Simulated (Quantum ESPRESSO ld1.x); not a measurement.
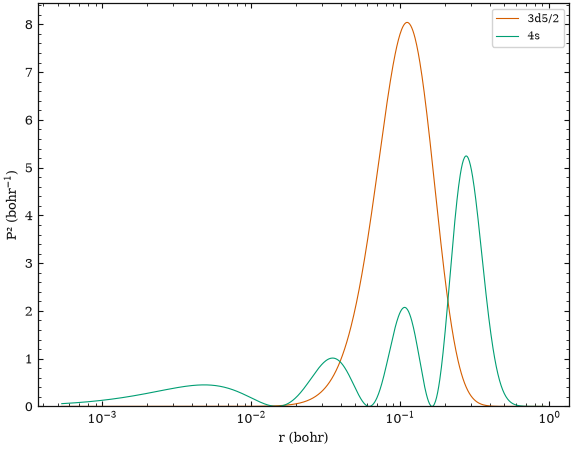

Pu⁶¹⁺ (Z = 94, 33 electrons); electrons: [Ar] 3d10 4s2 4p3 (open shells shared over both j by 2j + 1). Computed with Quantum ESPRESSO ld1.x 7.5: Dirac Kohn-Sham, PBE, spin-unpolarised, spherical densities, point nucleus.

```
 &input
    atom='Pu',
    iswitch=1,
    rel=2,
    dft='PBE',
    config='[Ar] 3d10 4s2 4p3 5s0 4d0',
    rel_dist='average',
    verbosity='high',
    lsmall=.true.,
    prefix='ld1',
    max_out_wfc=37,
    file_charge='ld1.rho',
 /
```

Command:
```bash
OMP_NUM_THREADS=1 ld1.x < ld1.in > ld1.out
```

The plot shows the radial probability densities P² (large components) of 4s and 3d5/2.

Describe it and give its main numbers.

3d5/2: outer maximum at 0.111 bohr, ⟨r⟩ = 0.133 bohr, 0 nodes, eigenvalue −7220 eV; 4s: outer maximum at 0.276 bohr, ⟨r⟩ = 0.278 bohr, 3 nodes, eigenvalue −4550 eV.

The calculation behind this needed 0.73 s on one thread of Intel Xeon at 2.6 GHz. The host was shared with other jobs, which can slow a run.
